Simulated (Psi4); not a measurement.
## Energy and gradient calculation of GeSe (charge +1)

GeSe (Germanium monoselenide), charge +1, multiplicity 2, computed with wB97X/aug-cc-pVTZ, UKS (Psi4 1.11).

The geometry is that of the parent species in another charge or spin state.

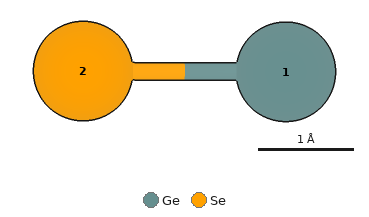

*The input geometry (ball-and-stick view, seen on its broad side; atoms are numbered from 1 in the order of the input). Sticks mark near contacts.*

Bond lengths as drawn: Ge–Se 2.13 Å.

## The input (gese.py)
```python
import psi4

psi4.set_memory(1600000000)
psi4.set_num_threads(1)
psi4.set_output_file('run.log', False)

geom = psi4.geometry("""
1 2
Ge
Se 1 2.134629
symmetry c1
""")

options = {'reference': 'uks', 'puream': True, 'e_convergence': 1e-09, 'd_convergence': 1e-08, 'scf_type': 'pk', 'dft_radial_points': 99, 'dft_spherical_points': 590, 'maxiter': 100}
psi4.set_options(options)

result, w = psi4.gradient('wb97x/aug-cc-pVTZ', molecule=geom, return_wfn=True)
psi4.oeprop(w, 'QUADRUPOLE', 'MULLIKEN_CHARGES', 'MAYER_INDICES')
print('gradient / Eh bohr^-1')
print(result.np.round(6))
print(f'energy = {w.energy():.10f} Eh')
```

Command:
```bash
python gese.py
```

## Log
```
[ 0.         -0.         -0.05914712]]

    h
    h
    h

    -----------------------------------------------------------------------

    Memory:     1.5 GiB
    Threads:    1
                ecpint, einsums, f̶o̶r̶t̶e̶, gauxc, gcp, g̶d̶m̶a̶, geometric, g̶p̶u̶_̶d̶f̶c̶c̶,
                i̶n̶t̶e̶g̶r̶a̶t̶o̶r̶x̶x̶, i̶p̶i̶, libefp, m̶d̶i̶, m̶p̶2̶d̶, m̶r̶c̶c̶, ooo,
                o̶p̶e̶n̶f̶e̶r̶m̶i̶o̶n̶p̶s̶i̶4̶, pcmsolver, p̶s̶i̶4̶f̶o̶c̶k̶c̶i̶, p̶s̶i̶x̶a̶s̶,
                p̶y̶e̶i̶n̶s̶u̶m̶s̶, r̶e̶s̶p̶, s̶i̶m̶i̶n̶t̶, s̶n̶s̶m̶p̶2̶,
                v̶2̶r̶d̶m̶_̶c̶a̶s̶s̶c̶f̶

gradient() will perform analytic gradient computation.

   => Loading Basis Set <=

    Name: AUG-CC-PVTZ
    Role: ORBITAL
    Keyword: BASIS

         ---------------------------------------------------------
                                   SCF
                              UKS Reference
                        1 Threads,   1525 MiB Core
         ---------------------------------------------------------

  ==> Geometry <==

    Molecular point group: c1
    Full point group: C_inf_v

    Geometry (in Angstrom), charge = 1, multiplicity = 2:

       Center              X                  Y                   Z               Mass
    ------------   -----------------  -----------------  -----------------  -----------------
         GE           0.000000000000     0.000000000000    -1.108909750342    73.921177761000
         SE           0.000000000000     0.000000000000     1.025719249658    79.916521800000

  Running in c1 symmetry.

  Rotational constants: A = ************  B =      0.09634  C =      0.09634 [cm^-1]
  Rotational constants: A = ************  B =   2888.21630  C =   2888.21630 [MHz]
  Nuclear repulsion =  269.716566770600366

  Charge       = 1
  Multiplicity = 2
  Electrons    = 65
  Nalpha       = 33
  Nbeta        = 32

  ==> Algorithm <==

  SCF Algorithm Type is PK.
  DIIS enabled.
  MOM disabled.
  Fractional occupation disabled.
  Guess Type is SAD.
  Energy threshold   = 1.00e-09
  Density threshold  = 1.00e-08
  Integral threshold = 1.00e-12

  ==> Primary Basis <==

  Basis Set: AUG-CC-PVTZ
    Blend: AUG-CC-PVTZ
    Number of shells: 38
    Number of basis functions: 118
    Number of Cartesian functions: 138
    Spherical Harmonics?: true
    Max angular momentum: 3

  ==> DFT Potential <==

   => LibXC <=

    Version 7.1.2

   => Composite Functional: WB97X <=

    wB97X Hyb-GGA Exchange-Correlation Functional

    Deriv               =              1
    GGA                 =           TRUE
    Meta                =          FALSE

    Exchange Hybrid     =           TRUE
    MP2 Hybrid          =          FALSE

   => Exchange-Correlation Functionals <=

    1.0000   wB97X range-separated functional

   => Exact (HF) Exchange <=

    0.8423            HF,LR [omega = 0.3000]
    0.1577               HF

   => LibXC Density Thresholds  <==

    XC_HYB_GGA_XC_WB97X:  1.00E-14

   => Molecular Quadrature <=

    Radial Scheme          =       TREUTLER
    Pruning Scheme         =           NONE
    Nuclear Scheme         =       TREUTLER

    Blocking Scheme        =         OCTREE
    BS radius alpha        =              1
    Pruning alpha          =              1
    Radial Points          =             99
    Spherical Points       =            590
    Total Points           =         113793
    Total Blocks           =           1002
    Max Points             =            256
    Max Functions          =            118
    Weights Tolerance      =       1.00E-15

  ==> Integral Setup <==

  Using in-core PK algorithm.
   Calculation information:
      Number of atoms:                   2
      Number of AO shells:              38
      Number of primitives:            246
      Number of atomic orbitals:       138
      Number of basis functions:       118

      Integral cutoff                 1.00e-12
      Number of threads:                 1

  Performing in-core PK
  Using 73952193 doubles for integral storage.
  We computed 274831 shell quartets total.
  Whereas there are 274911 unique shell quartets.

  Computing range-separated integrals for PK
  We computed 274831 wK shell quartets total.
  Whereas there are 274911 wK unique shell quartets.

  ==> DiskJK: Disk-Based J/K Matrices <==

    J tasked:                  Yes
    K tasked:                  Yes
    wK tasked:                 Yes
    Omega:               3.000E-01
    Memory [MiB]:             1029
    Schwarz Cutoff:          1E-12

  Cached 25.0% of DFT collocation blocks in 0.088 [GiB].

  Minimum eigenvalue in the overlap matrix is 2.4826640642E-04.
  Reciprocal condition number of the overlap matrix is 4.9781054694E-05.
    Using symmetric orthogonalization.

  ==> Pre-Iterations <==

  SCF Guess: Superposition of Atomic Densities via on-the-fly atomic UHF (no occupation information).

   -------------------------
    Irrep   Nso     Nmo
   -------------------------
     A        118     118
   -------------------------
    Total     118     118
   -------------------------

  ==> Iterations <==

                        Total Energy        Delta E     RMS |[F,P]|

   @UKS iter SAD: -4472.48708065750907   -4.47249e+03   0.00000e+00
   @UKS iter   1: -4477.20465499049078   -4.71757e+00   2.02681e-02 DIIS/ADIIS
   @UKS iter   2: -4477.49865080549534   -2.93996e-01   2.03030e-02 DIIS/ADIIS
   @UKS iter   3: -4478.38583246827147   -8.87182e-01   1.66534e-03 DIIS/ADIIS
   @UKS iter   4: -4478.39199967250261   -6.16720e-03   4.78518e-04 DIIS/ADIIS
   @UKS iter   5: -4478.39288623481571   -8.86562e-04   9.08652e-05 DIIS
   @UKS iter   6: -4478.39299358104927   -1.07346e-04   3.07361e-05 DIIS
   @UKS iter   7: -4478.39302381347261   -3.02324e-05   1.01041e-05 DIIS
   @UKS iter   8: -4478.39303012762048   -6.31415e-06   4.82232e-06 DIIS
   @UKS iter   9: -4478.39303161082262   -1.48320e-06   2.12349e-06 DIIS
   @UKS iter  10: -4478.39303192986426   -3.19042e-07   9.75015e-07 DIIS
   @UKS iter  11: -4478.39303201980238   -8.99381e-08   3.45019e-07 DIIS
   @UKS iter  12: -4478.39303202946212   -9.65974e-09   9.49426e-08 DIIS
   @UKS iter  13: -4478.39303203005693   -5.94810e-10   3.69079e-08 DIIS
   @UKS iter  14: -4478.39303203011241   -5.54792e-11   4.54250e-09 DIIS
  Energy and wave function converged.

  ==> Post-Iterations <==

   Electrons on quadrature grid:
      Nalpha   =   32.9999999277 ; deviation = -7.226e-08
      Nbeta    =   31.9999999116 ; deviation = -8.835e-08
      Ntotal   =   64.9999998394 ; deviation = -1.606e-07

   @Spin Contamination Metric:   3.435253725E-03
   @S^2 Expected:                7.500000000E-01
   @S^2 Observed:                7.534352537E-01
   @S   Expected:                5.000000000E-01
   @S   Observed:                5.000000000E-01

    Orbital Energies [Eh]
    ---------------------

    Alpha Occupied:

       1A   -453.959767     2A   -398.860563     3A    -58.367287
       4A    -52.423195     5A    -52.418263     6A    -52.418146
       7A    -50.110845     8A    -44.633934     9A    -44.632720
      10A    -44.629961    11A     -8.186186    12A     -6.614122
      13A     -6.138032    14A     -6.125215    15A     -6.123688
      16A     -4.791948    17A     -4.788179    18A     -4.780359
      19A     -2.498554    20A     -2.495816    21A     -2.494373
      22A     -2.485560    23A     -2.484983    24A     -1.621503
      25A     -1.621152    26A     -1.615829    27A     -1.613702
      28A     -1.612507    29A     -1.098807    30A     -0.818214
      31A     -0.654606    32A     -0.618837    33A     -0.608441

    Alpha Virtual:

      34A     -0.253608    35A     -0.242700    36A     -0.109726
      37A     -0.095410    38A     -0.064312    39A     -0.058028
      40A     -0.041129    41A     -0.038091    42A     -0.037191
      43A     -0.036493    44A     -0.023168    45A     -0.017182
      46A      0.015568    47A      0.018181    48A      0.024719
      49A      0.067592    50A      0.068641    51A      0.070005
      52A      0.108938    53A      0.115307    54A      0.122508
      55A      0.146404    56A      0.149579    57A      0.164536
      58A      0.210290    59A      0.210449    60A      0.248837
      61A      0.259103    62A      0.259498    63A      0.277604
      64A      0.277710    65A      0.298430    66A      0.303076
      67A      0.316586    68A      0.333970    69A      0.334218
      70A      0.340506    71A      0.390276    72A      0.400070
      73A      0.406070    74A      0.406676    75A      0.453807
      76A      0.495093    77A      0.495218    78A      0.572616
      79A      0.583620    80A      0.616764    81A      0.643347
      82A      0.644647    83A      0.727973    84A      0.779640
      85A      0.791425    86A      0.943138    87A      1.068457
      88A      1.068782    89A      1.095309    90A      1.095350
      91A      1.114503    92A      1.121980    93A      1.123366
      94A      1.125021    95A      1.132241    96A      1.169351
      97A      1.176173    98A      1.208327    99A      1.413210
     100A      1.428607   101A      1.492466   102A      1.492626
     103A      1.531386   104A      1.536051   105A      1.550664
     106A      1.565931   107A      1.566735   108A      1.586050
     109A      1.587993   110A      1.751591   111A      1.773130
     112A      1.784780   113A      1.802212   114A      1.822266
     115A      1.840043   116A      1.988051   117A      3.391526
     118A      3.604273

    Beta Occupied:

       1A   -453.958069     2A   -398.860476     3A    -58.366333
       4A    -52.419365     5A    -52.417452     6A    -52.417255
       7A    -50.110715     8A    -44.633537     9A    -44.632730
      10A    -44.629887    11A     -8.183873    12A     -6.613868
      13A     -6.131596    14A     -6.124411    15A     -6.122651
      16A     -4.791159    17A     -4.788215    18A     -4.780286
      19A     -2.493845    20A     -2.492375    21A     -2.490848
      22A     -2.485126    23A     -2.484649    24A     -1.621035
      25A     -1.620751    26A     -1.614803    27A     -1.613646
      28A     -1.612584    29A     -1.058909    30A     -0.807519
      31A     -0.605844    32A     -0.601488

    Beta Virtual:

      33A     -0.363293    34A     -0.241428    35A     -0.228280
      36A     -0.106026    37A     -0.091941    38A     -0.057562
      39A     -0.053717    40A     -0.038634    41A     -0.037007
      42A     -0.034469    43A     -0.033385    44A     -0.015474
      45A     -0.009992    46A      0.015356    47A      0.024403
      48A      0.025072    49A      0.070967    50A      0.071979
      51A      0.072413    52A      0.109545    53A      0.123816
      54A      0.125654    55A      0.142731    56A      0.148491
      57A      0.165010    58A      0.213145    59A      0.213741
      60A      0.255939    61A      0.258867    62A      0.260015
      63A      0.271618    64A      0.272516    65A      0.292915
      66A      0.301043    67A      0.316264    68A      0.332846
      69A      0.335223    70A      0.342832    71A      0.402728
      72A      0.403156    73A      0.425194    74A      0.427281
      75A      0.458898    76A      0.482845    77A      0.485634
      78A      0.578041    79A      0.585550    80A      0.609062
      81A      0.643506    82A      0.643727    83A      0.732599
      84A      0.786833    85A      0.793875    86A      0.948185
      87A      1.069237    88A      1.069858    89A      1.095890
      90A      1.096076    91A      1.114000    92A      1.123429
      93A      1.124951    94A      1.125412    95A      1.133421
      96A      1.171406    97A      1.176409    98A      1.211238
      99A      1.420840   100A      1.430089   101A      1.521525
     102A      1.524794   103A      1.544236   104A      1.544745
     105A      1.554097   106A      1.581189   107A      1.583943
     108A      1.607244   109A      1.608459   110A      1.774325
     111A      1.778979   112A      1.788013   113A      1.806019
     114A      1.824134   115A      1.847138   116A      1.993982
     117A      3.394472   118A      3.612714

    Final Occupation by Irrep:
              A
    DOCC [    32 ]
    SOCC [     1 ]
    NA   [    33 ]
    NB   [    32 ]

  @UKS Final Energy: -4478.39303203011241

   => Energetics <=

    Nuclear Repulsion Energy =            269.7165667706003660
    One-Electron Energy =               -6758.6269161703257851
    Two-Electron Energy =                2141.9120563346655217
    DFT Exchange-Correlation Energy =    -131.3947389650526247
    Empirical Dispersion Energy =           0.0000000000000000
    VV10 Nonlocal Energy =                  0.0000000000000000
    Total Energy =                      -4478.3930320301133179

  UHF NO Occupations:
  HONO-2 :   31  A 1.9992521
  HONO-1 :   32  A 1.9992415
  HONO-0 :   33  A 1.0000000
  LUNO+0 :   34  A 0.0007585
  LUNO+1 :   35  A 0.0007479
  LUNO+2 :   36  A 0.0001740
  LUNO+3 :   37  A 0.0000275

Computation Completed

Properties will be evaluated at   0.000000,   0.000000,   0.000000 [a0]

Properties computed using the SCF density matrix

 Multipole Moments:

 ------------------------------------------------------------------------------------
     Multipole            Electronic (a.u.)      Nuclear  (a.u.)        Total (a.u.)
 ------------------------------------------------------------------------------------

 L = 1.  Multiply by 2.5417464519 to convert [e a0] to [Debye]
 Dipole X            :          0.0000000            0.0000000            0.0000000
 Dipole Y            :         -0.0000000            0.0000000           -0.0000000
 Dipole Z            :          0.4835484           -1.1539755           -0.6704271
 Magnitude           :                                                    0.6704271

 ------------------------------------------------------------------------------------

	total time  =        193 seconds =       3.22 minutes

         ------------------------------------------------------------
                                   SCF GRAD
         ------------------------------------------------------------

  ==> Geometry <==

    Molecular point group: c1
    Full point group: C_inf_v

    Geometry (in Angstrom), charge = 1, multiplicity = 2:

       Center              X                  Y                   Z               Mass
    ------------   -----------------  -----------------  -----------------  -----------------
         GE           0.000000000000     0.000000000000    -1.108909750342    73.921177761000
         SE           0.000000000000     0.000000000000     1.025719249658    79.916521800000

  Nuclear repulsion =  269.716566770600366

  ==> Basis Set <==

  Basis Set: AUG-CC-PVTZ
    Blend: AUG-CC-PVTZ
    Number of shells: 38
    Number of basis functions: 118
    Number of Cartesian functions: 138
    Spherical Harmonics?: true
    Max angular momentum: 3

  ==> DirectJKGrad: Integral-Direct SCF Gradients <==

    Gradient:                    1
    J tasked:                  Yes
    K tasked:                  Yes
    wK tasked:                 Yes
    Omega:               3.000E-01
    Integrals threads:           1
    Schwarz Cutoff:          1E-12

  ==> DFT Potential <==

   => LibXC <=

    Version 7.1.2

   => Composite Functional: WB97X <=

    wB97X Hyb-GGA Exchange-Correlation Functional

    Deriv               =              1
    GGA                 =           TRUE
    Meta                =          FALSE

    Exchange Hybrid     =           TRUE
    MP2 Hybrid          =          FALSE

   => Exchange-Correlation Functionals <=

    1.0000   wB97X range-separated functional

   => Exact (HF) Exchange <=

    0.8423            HF,LR [omega = 0.3000]
    0.1577               HF

   => LibXC Density Thresholds  <==

    XC_HYB_GGA_XC_WB97X:  1.00E-14

   => Molecular Quadrature <=

    Radial Scheme          =       TREUTLER
    Pruning Scheme         =           NONE
    Nuclear Scheme         =       TREUTLER

    Blocking Scheme        =         OCTREE
    BS radius alpha        =              1
    Pruning alpha          =              1
    Radial Points          =             99
    Spherical Points       =            590
    Total Points           =         113793
    Total Blocks           =           1002
    Max Points             =            256
    Max Functions          =            118
    Weights Tolerance      =       1.00E-15

  -Total Gradient:
     Atom            X                  Y                   Z
    ------   -----------------  -----------------  -----------------
       1       -0.000000000007     0.000000000026     0.059150286694
       2        0.000000000004    -0.000000000026    -0.059147120652

	total time  =        677 seconds =      11.28 minutes

Properties will be evaluated at   0.000000,   0.000000,   0.000000 [a0]
OEProp: No title given, name of density matrix used for the following properties is 'SCF alpha density'

 Multipole Moments:

 ------------------------------------------------------------------------------------
     Multipole            Electronic (a.u.)      Nuclear  (a.u.)        Total (a.u.)
 ------------------------------------------------------------------------------------

 L = 1.  Multiply by 2.5417464519 to convert [e a0] to [Debye]
 Dipole X            :          0.0000000            0.0000000            0.0000000
 Dipole Y            :         -0.0000000            0.0000000           -0.0000000
 Dipole Z            :          0.4835484           -1.1539755           -0.6704271
 Magnitude           :                                                    0.6704271

 L = 2.  Multiply by 1.3450342976 to convert [e a0^2] to [Debye ang]
 Quadrupole XX       :        -22.7716546            0.0000000          -22.7716546
 Quadrupole XY       :         -0.4382379            0.0000000           -0.4382379
 Quadrupole XZ       :          0.0000000            0.0000000            0.0000000
 Quadrupole YY       :        -20.7024285            0.0000000          -20.7024285
 Quadrupole YZ       :         -0.0000000            0.0000000           -0.0000000
 Quadrupole ZZ       :       -286.3747142          268.2626252          -18.1120890
 Traceless XX        :         87.1779445          -89.4208751           -2.2429306
 Traceless YY        :         89.2471706          -89.4208751           -0.1737044
 Traceless ZZ        :       -176.4251151          178.8417501            2.4166350

 ------------------------------------------------------------------------------------
  Mulliken Charges: (a.u.)
   Center  Symbol    Alpha    Beta     Spin     Total
       1    GE    15.67496 15.62530  0.04966  0.69974
       2    SE    17.32504 16.37470  0.95034  0.30026

   Total alpha = 33.00000, Total beta = 32.00000, Total charge =  1.00000

  Mayer Bond Indices:

  Total Bond Index:
  Irrep: 1 Size: 2 x 2

                 1                   2

    1     0.00000000000000     1.56326404692663
    2     1.56326404692663     0.00000000000000

  Alpha Contribution:
  Irrep: 1 Size: 2 x 2

                 1                   2

    1     0.00000000000000     0.86021990766859
    2     0.86021990766859     0.00000000000000

  Beta Contribution:
  Irrep: 1 Size: 2 x 2

                 1                   2

    1     0.00000000000000     0.70304413925804
    2     0.70304413925804     0.00000000000000

  Atomic Valences:

 #  #
 Irrep: 1
      1:    1.563264046926627
      2:    1.563264046926627
```

## Standard output
```
gradient / Eh bohr^-1
[[-0.        0.        0.05915 ]
 [ 0.       -0.       -0.059147]]
energy = -4478.3930320301 Eh
```

## Summary

```json
{"quantity": "outcome", "value": "converged"}
{"quantity": "total energy", "value": "−4478.393032 hartree"}
{"quantity": "basis functions", "value": "118"}
{"quantity": "largest force", "value": "3.042 eV/Å"}
{"quantity": "⟨S²⟩", "value": "0.753"}
{"quantity": "hardware", "value": "1 thread of AMD EPYC (Zen 3), 32 GiB of memory available, shared host"}
{"quantity": "wall time", "value": "15 min"}
{"quantity": "peak memory", "value": "1.6 GiB"}
```
